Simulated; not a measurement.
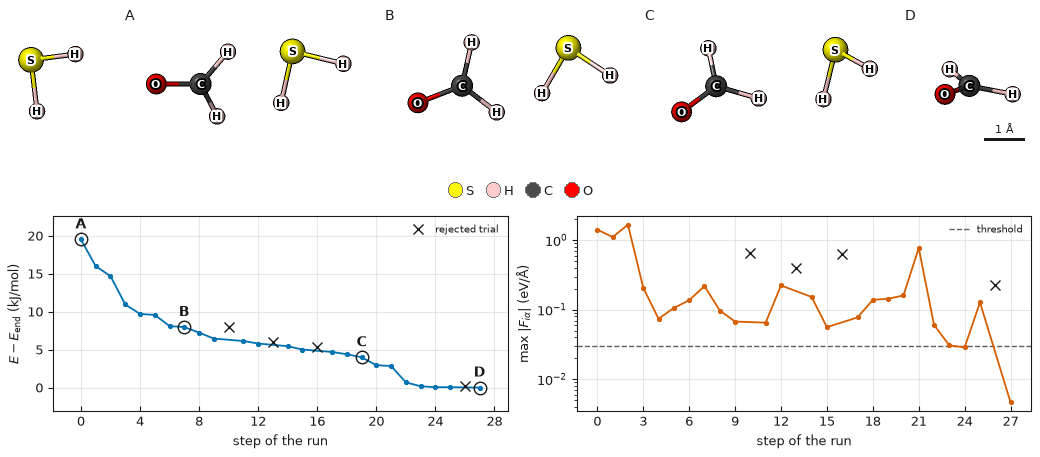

Frames of a relaxation of CH₄OS (coarse preliminary run), marked on the history of the run. Style: ball-and-stick. Shown at a tilt.

Level of theory: RKS PBE-D4/def2-SVP.

Input file:
```yaml
crystal:
  periodic: [false, false, false]
  atoms:
    - {symbol: S, position_ang: [0.024900, -0.412900, -2.697200]}
    - {symbol: H, position_ang: [0.647100, -0.215400, -1.544900]}
    - {symbol: H, position_ang: [-0.823600, 0.572700, -2.462500]}
    - {symbol: C, position_ang: [0.037900, 0.014000, 1.677700]}
    - {symbol: O, position_ang: [0.348600, 0.344700, 0.572900]}
    - {symbol: H, position_ang: [-0.938900, 0.267600, 2.122800]}
    - {symbol: H, position_ang: [0.704100, -0.570800, 2.331100]}
basis:
  gaussian: {orbitals: def2-SVP}
hamiltonian: {xc: pbe, dispersion: d4}
relax: {f_tol: 0.03, max_steps: 250}
```

Launched with:
```bash
dft run in.yaml --threads 2 --pin off --events-out ev --progress --plain --max-ram 5222MiB
```

**Describe the path.**

The energy falls by 19.5 kJ/mol in 23 accepted moves (27 points after the start). The largest force component goes from 1.4 to 0.0046 eV/Å. The line search rejected the trial steps at points 10, 13, 16, 26 of the run, counted from 0. The forces were under the threshold at step 24 (counted from 0), but the run went on from there. H7 moves most after the best rigid fit: 1.91 Å. Largest moves by element: H 1.91 Å, O 0.72 Å, S 0.67 Å, C 0.29 Å. Among the contacts that change: S1–H2 1.324 → 1.371 Å, S1–H3 1.322 → 1.361 Å, C4–H6 1.103 → 1.128 Å, C4–O5 1.194 → 1.214 Å. From step 0 to 7: H6 moves most (0.64 Å), energy −11.5 kJ/mol. From step 7 to 19: H7 moves most (0.71 Å), energy −3.98 kJ/mol. From step 19 to 27: H3 moves most (0.73 Å), energy −3.99 kJ/mol.

```csv
step,"E − E(0), kJ/mol","largest force component, eV/Å",note
0,0.00,1.4251,
1,-3.52,1.1106,
2,-4.83,1.6772,
3,-8.56,0.2079,
4,-9.81,0.0741,
5,-9.94,0.1061,
6,-11.41,0.1369,
7,-11.55,0.2192,
8,-12.28,0.0975,
9,-13.06,0.0676,
10,-11.59,0.6623,rejected
11,-13.38,0.0652,
12,-13.71,0.2238,
13,-13.55,0.3997,rejected
14,-14.06,0.1527,
15,-14.50,0.0561,
16,-14.14,0.6260,rejected
17,-14.82,0.0776,
18,-15.12,0.1387,
19,-15.53,0.1442,
20,-16.56,0.1605,
21,-16.67,0.7731,
22,-18.82,0.0605,
23,-19.34,0.0307,
24,-19.46,0.0288,
25,-19.46,0.1276,
26,-19.33,0.2266,rejected
27,-19.52,0.0046,
```

Limits of the set-up: the start holds two separate molecules, 2.2 Å apart at their closest, whose relative position is a soft coordinate.

The run behind this (7 atoms in its input) took 13 s of wall time on 2 threads of Intel Xeon 6975P-C. The host was shared, and the program was a development build.
